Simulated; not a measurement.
# 55SiO₂–25B₂O₃–10CaO–10K₂O (mol %) glass: how the network is joined

A 55SiO₂–25B₂O₃–10CaO–10K₂O (mol %) glass at 2.43 g/cm³. 68 atoms were melted at 3000 K with Guillot and Sator's pair potential (2007) with the boron terms of Wang and co-workers (2018) and cooled to 300 K at 20 K/ps, and the energy was minimised.

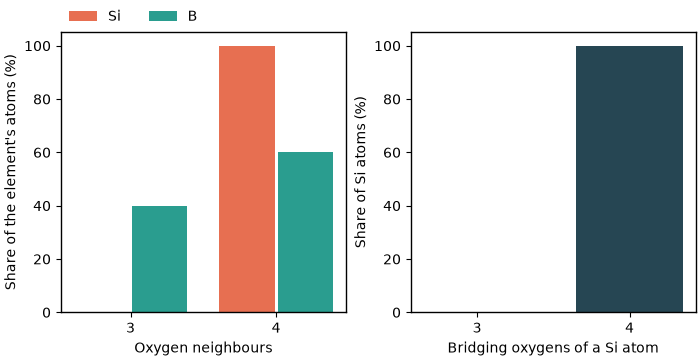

All 11 Si atoms have four oxygen neighbours. Of the 10 B atoms 6 have four oxygen neighbours and 4 have three. Bonds to Ca and K aren't counted here. An oxygen bridges where it is bound to two or more Si or B atoms: 39 of the 41 oxygens do, 2 hang on one such atom. On average a Si atom has 4.00 bridging oxygens. Neighbouring units (each a Si or B atom with its oxygens) share one corner each, never an edge.

Values given without a source come from calculations.

The run (SCF, PBE, K4Ca2Si11B10O41, 68 atoms, k-mesh 1×1×1, cutoff 420 eV) took 8.9 s on 4 threads of Arm Neoverse V1, shared host.
